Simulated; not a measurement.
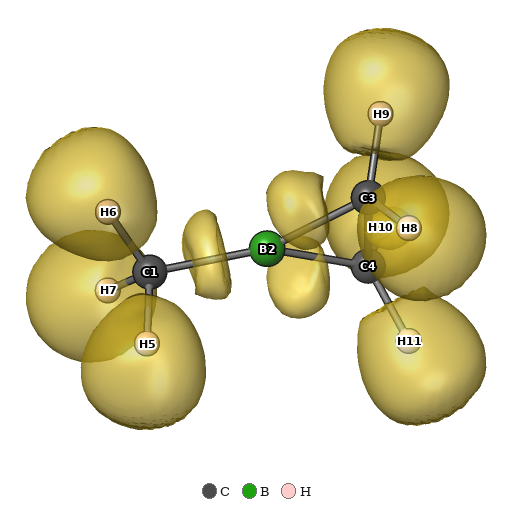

Figure. C₃H₇B (SMILES CB1CC1). Isosurface of the ELF at 0.85 (yellow), seen at an oblique angle. Core shells and regions of very low density are left out.

Geometry: PBE0-D4/def2-TZVP.

These are results of an electronic-structure code, RKS PBE0-D4/def2-TZVPP, not measurements.

Input

```
crystal:
  periodic: [false, false, false]
  atoms:
    - {symbol: C, position_ang: [-0.775180, 1.437376, -0.502886]}
    - {symbol: B, position_ang: [-0.042428, 0.166084, -0.032383]}
    - {symbol: C, position_ang: [0.170679, -0.916373, 1.023391]}
    - {symbol: C, position_ang: [0.924091, -0.979621, -0.324052]}
    - {symbol: H, position_ang: [-1.686954, 1.082437, -1.006692]}
    - {symbol: H, position_ang: [-1.107929, 2.086162, 0.309896]}
    - {symbol: H, position_ang: [-0.223887, 2.018176, -1.245274]}
    - {symbol: H, position_ang: [-0.594220, -1.667259, 1.203508]}
    - {symbol: H, position_ang: [0.756988, -0.704324, 1.913779]}
    - {symbol: H, position_ang: [1.997272, -0.808075, -0.303808]}
    - {symbol: H, position_ang: [0.646866, -1.771584, -1.014878]}
basis:
  gaussian: {orbitals: def2-TZVPP}
hamiltonian: {xc: pbe0, dispersion: d4}
output: {orbitals: {seedname: orbitals}}
```

Command:

```sh
dft run in.yaml --threads 2 --pin off --events-out ev --progress --plain --max-ram 4352MiB
```

> Where are the electrons localised?

The ELF exceeds this value in three regions between bonded B–C atoms (shared pairs), one region between bonded C–C atoms (shared pairs) and seven regions around hydrogen nuclei.

Values along some short contacts:
C–B (1.53 Å): the ELF peaks at about 0.90 between the atoms (a covalent bond). C–C (1.55 Å): the ELF peaks at about 0.90 between the atoms; a covalent bond.

Time and hardware: the PBE0-D4/def2-TZVPP single point behind this (11 atoms in its input) took 2.7 s (wall time) on 2 threads of AMD EPYC 7B13. The host was shared with other jobs. The program was a development build.
